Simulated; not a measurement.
# AlP₂: single-point calculation

- system: AlP₂ (R-3m, 3 atoms in the cell)
- method: DFT PBE, scalar-relativistic, plane waves, PAW, no spin polarisation

The structure was made by swapping elements on the sites of another compound; it need not be a known phase. It belongs to a series of runs on one base structure; here: cadmium chloride type (R-3m, No. 166). Figures and captions count atoms from 1; the log counts them from 0 in places.

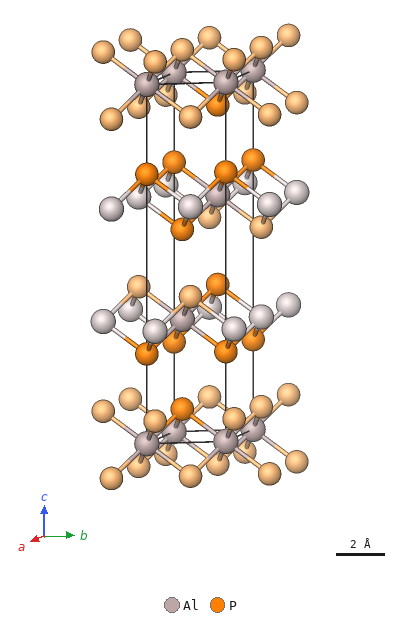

Figure 1. The structure as given in the input (ball-and-stick view of the cell 3 times as large as that of the calculation, set on its symmetry axes, seen slightly off an axis; neighbours outside the cell are drawn fainter). Near neighbours in the crystal (not all of them lie inside the picture): Al has 6 P at 2.34 Å; P has 3 Al at 2.34 Å.

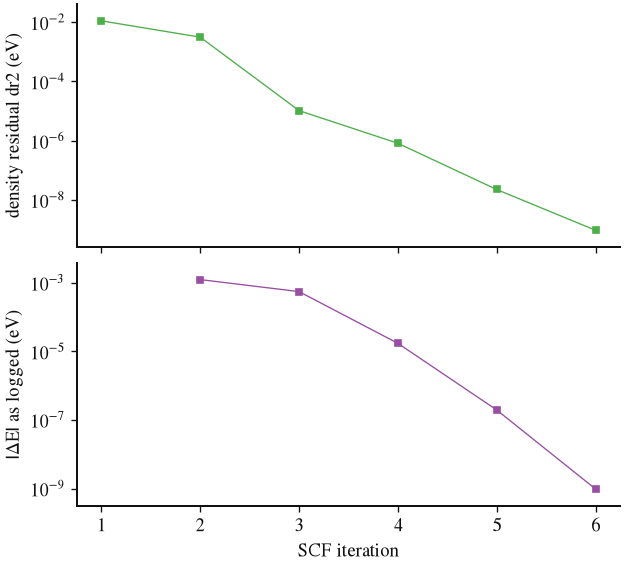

Figure 2. Convergence of the self-consistent field: density residual dr2 and size of the energy change against the SCF iteration. The residual falls at every step.

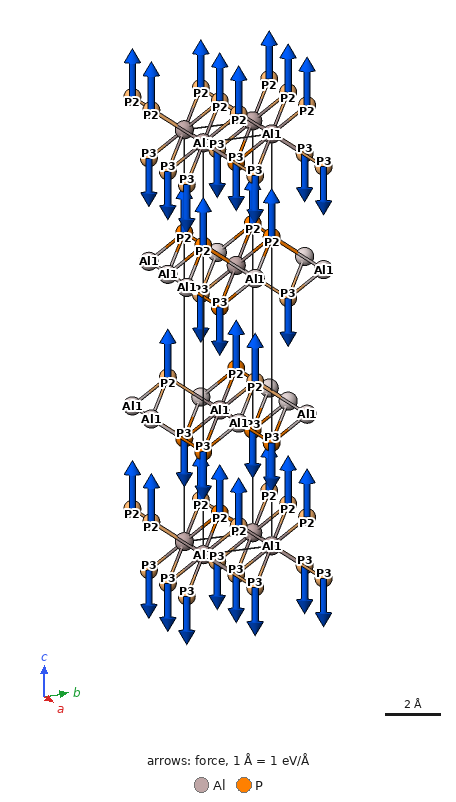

Figure 3. Forces on the atoms as blue arrows (ball-and-stick view of the cell 3 times as large as that of the calculation, set on its symmetry axes, seen slightly off an axis; neighbours outside the cell are drawn fainter; atoms are numbered from 1 in the order of the input). The largest act on P2, P3 (1.83 eV/Å). The geometry is not a stationary point of this energy.

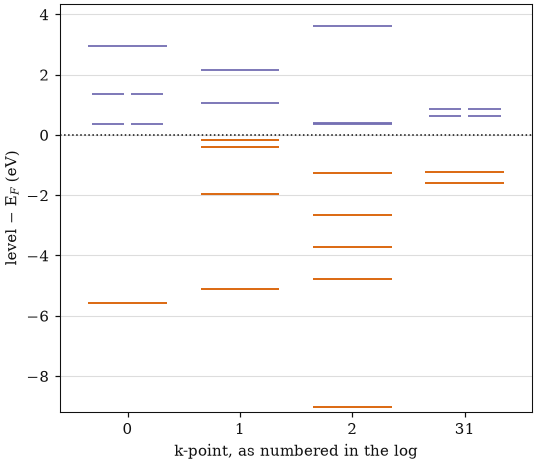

Figure 4. Kohn–Sham levels near the Fermi level (dotted) at the few k-points that the log prints; levels within 0.02 eV of each other stand side by side. The system is metallic on the full mesh.

The input that produced these results follows, with the program's output.

**Input**
```yaml
crystal:
  lattice:
    - [1.6978249504, 0.9802396921, 5.1278656756]
    - [-1.6978249504, 0.9802396921, 5.1278656756]
    - [0.0, -1.9604793843, 5.1278656756]
  atoms:
    - { symbol: Al, position: [0.0, 0.0, 0.0] }
    - { symbol: P, position: [0.75, 0.75, 0.75] }
    - { symbol: P, position: [0.25, 0.25, 0.25] }
basis:
  ecutwfc: 420
kpoints:
  mp_grid: { grid: [6, 6, 6] }
hamiltonian:
  xc: pbe
scf:
  occupations: { method: gaussian, width: 0.1 }
  lower_state_search: "off"
output:
  forces: true
  stress: true
  eigenvalues: true
```

Run as:
```bash
dft run input.yaml --threads 1 --pin off --max-ram 2560MiB --backend cpu --events-out ev --progress --plain --runs-dir out
```

**The program's output**
```
basis.fft_grid_basis auto: the FFT boxes are laid along the combinations [[1, 0, -1], [0, 1, -1], [0, 0, 1]] of the cell's own vectors, 3.396, 3.396 and 5.490 Å long. The dense box has 24×24×40 points. Along the cell's own vectors, as sized, it would have 40×40×40, 2.78 times as many. Of the 12 symmetry operations that the crystal satisfies within crystal.symmetry.tolerance (time reversal apart; of a slab, those that keep its plane) the dense box along the cell's own vectors carries 12, and the one as laid loses 8 of those. basis.fft_grid_basis: typed keeps the cell's own vectors: state it where this run's energies or levels are differenced outside the engine with another run's, or held beside a run that keeps those vectors.
Engine: dft, x86_64-unknown-linux-gnu
Pseudopotentials: kind: paw
Pseudopotential: Al, paw, valence charge 3, recommended cutoff 420 eV (normal), Al.paw
Pseudopotential: P, paw, valence charge 5, recommended cutoff 420 eV (normal), P.paw
Functional definition: PBE
  parameter kappa = 0.804
  parameter beta = 0.06672455060314922
  exchange = pbe_x(kappa = kappa, mu = beta*pi^2/3)
  correlation = pbe_c(beta = beta)
Crystal: 3 atoms, lattice volume = 51.205 Å³
Basis set: ecut = 420 eV, 1025 PW (Γ), FFT grids on a1−a3, a2−a3, a3, exchange–correlation on 48×48×80 points (8 copies of the dense FFT grid, shifted against one another)
Bands: 11, of which v1, the nominal top of the filled ones, is band 7 counted from 1 (6 counted from 0)
Symmetry: 12 space group operations
Space group: R-3m (ITA 166), of the structure as read, at distance tolerance 3.7e-5 Å
k-points: 32 of 216
Non-local potential: Al, projectors of the file, l = 0: 2, l = 1: 2, l = 2: 1
Non-local potential: P, projectors of the file, l = 0: 2, l = 1: 2, l = 2: 2
PAW form: soft (Blöchl's): semilocal exchange-correlation on the pseudo side does not see the compensation charge
PAW one-centre angular grid: Al, 110 points (default); XC on 64 Gauss nodes
PAW one-centre angular grid: P, 110 points (default); XC on 64 Gauss nodes
Initial density: superposition of atomic densities (neutral atoms: chi_scale 0, normalization atom), corrected by the library's trained network
Initial wavefunctions: pseudopotential atomic-orbital guess
Functional: x = pbe(κ = 0.804, μ = 0.2195149727645171), c = pbe(β = 0.06672455060314922)
SCF iter   1: F=—  HF=-2047.488791 eV  |F-HF|=—  |Δ(HF+E_count)|=         —  Δρ=2.70e-3  dr2=1.11e-2  ethr=1.77e-3  ⟨swp⟩=6.8  Hψ=2801  notcnv=0
preconditioner: auto → none  [metal: Δε(μ)=0.039 eV  Ē_g=9.324 eV  σ=0.100 eV  W_gap=0.22  n_scr=2 (ndim 8)  ℏωp=18.7 eV  f_vac=0.000  D(μ)=3.18/eV (n_scr^D=28)  sad-step TF]
SCF iter   2: F=—  HF=-2047.487553 eV  |F-HF|=—  |Δ(HF+E_count)|=   1.24e-3  Δρ=1.36e-3  dr2=3.13e-3  ethr=8.52e-5  ⟨swp⟩=1.2  Hψ=615  notcnv=0
SCF iter   3: F=—  HF=-2047.486999 eV  |F-HF|=—  |Δ(HF+E_count)|=   5.54e-4  Δρ=1.27e-4  dr2=1.04e-5  ethr=2.41e-5  ⟨swp⟩=2.0  Hψ=444  notcnv=0
SCF iter   4: F=—  HF=-2047.486982 eV  |F-HF|=—  |Δ(HF+E_count)|=   1.72e-5  Δρ=3.05e-5  dr2=8.23e-7  ethr=8.00e-8  ⟨swp⟩=2.0  Hψ=533  notcnv=0
iter 5 did not close the SCF: its close was put off for the readings that it lacked (scf_convergence_deferred on its scf_iter line)
SCF iter   5: F=-2047.486982 eV  HF=-2047.486982 eV  |F-HF|=9.47e-9  |Δ(HF+E_count)|=   1.96e-7  Δρ=6.31e-6  dr2=2.27e-8  ethr=6.33e-9  ⟨swp⟩=2.7  Hψ=543  notcnv=0
SCF iter   6: F=-2047.486982 eV  HF=-2047.486982 eV  |F-HF|=6.98e-10  |Δ(HF+E_count)|=  9.71e-10  Δρ=8.15e-7  dr2=9.57e-10  ethr=1.75e-10  ⟨swp⟩=5.9  Hψ=2097  notcnv=0
SCF 1 converged in 6 iterations: F = -2047.486982 eV  dr2 = 9.57e-10
  greatest PAW one-centre occupation: 0.829 electrons in one spin orbital (limit 2), on the P atom at site 2 (counted from 0), in its partial waves of l = 0
SCF converged after 6 iterations
Free energy (F): -2047.486982 eV
Harris-Foulkes:  -2047.486982 eV  (|F-HF|=6.98e-10)
Internal energy: -2047.470601 eV  (E = F + TS)
E sigma→0 (E₀):  -2047.478791 eV
Entropy (-TS):   -0.016381 eV (-5.460 meV/atom)
Fermi energy:    7.268149 eV
--- Per-component energies (eV) ---
  E_band       = 28.095439
  E_kinetic    = 165.792420
  E_local      = -101.985084  (includes V_loc(G=0)·N_el)
  E_nonlocal   = 79.667570
  E_hartree    = 27.383427
  E_xc         = -162.948457
  E_vxc        = -150.819539  (∫ρ·V_xc dr)
  E_paw        = -1606.715536  (= ΣΔE_a)
  E_vpaw       = -19.326992  (= ΣTr[D̂ρ^β])
  E_aug_tail   = 0.000005  (compensation charges beyond the density's cutoff)
  E_ewald      = -448.664946
  E_smearing   = -0.016381  (= −TS)
  E_closure    = -0.000000  (closes the sum)
  Σ components = -2047.486982   (vs F -2047.486982, Δ=0.00e0)
--- Forces (eV/Å), atoms counted from 1 ---
  atom   1  Al    -0.00000000    -0.00000000    -0.00000000
  atom   2  P      0.00000000    -0.00000000     1.83377487
  atom   3  P     -0.00000000     0.00000000    -1.83377487
  max |Σ_I F_I| component: 2.22e-16 eV/Å
--- Stress (GPa, compression-positive) ---
       15.276648      -0.000000       0.000000
       -0.000000      15.276648       0.000000
        0.000000       0.000000       6.183923
  P = ⅓ Tr σ = 12.2457 GPa (122.457 kbar)
--- Band table (eV; the first three rows and the last of 32) ---
  k-point 0: bands = ["-6.1723", "-2.3039", "1.6831", "7.6196", "7.6196", "8.6215", "8.6215", "10.2024", "12.2964", "13.3357", "13.3357"]
  k-point 1: bands = ["-5.7480", "-2.0891", "2.1576", "5.3226", "6.8805", "7.0870", "8.3383", "9.4118", "12.0520", "14.1398", "14.2786"]
  k-point 2: bands = ["-4.5271", "-1.7698", "2.4976", "3.5362", "4.6118", "6.0067", "7.6153", "7.6735", "10.8722", "13.0609", "15.4530"]
  k-point 31: bands = ["-5.6394", "-3.8498", "5.6829", "6.0435", "7.9017", "7.9017", "8.1404", "8.1404", "12.9882", "13.0901", "13.9309"]
```

**Key numbers**

- outcome: converged
- space group (tolerance 0.01 Å): R-3m (166)
- electrons treated: 13
- free energy: −2047.4870 eV
- Fermi energy: 7.268 eV
- gap on the k-point mesh: none (metallic)
- pressure: 12.25 GPa
- largest force (length of the vector): 1.834 eV/Å
- hardware: 1 thread of Intel Xeon @ 2.50GHz (Skylake/Cascade Lake), 192 GiB of memory available, shared host
- wall time: 2.7 s
- peak memory: 0.36 GiB
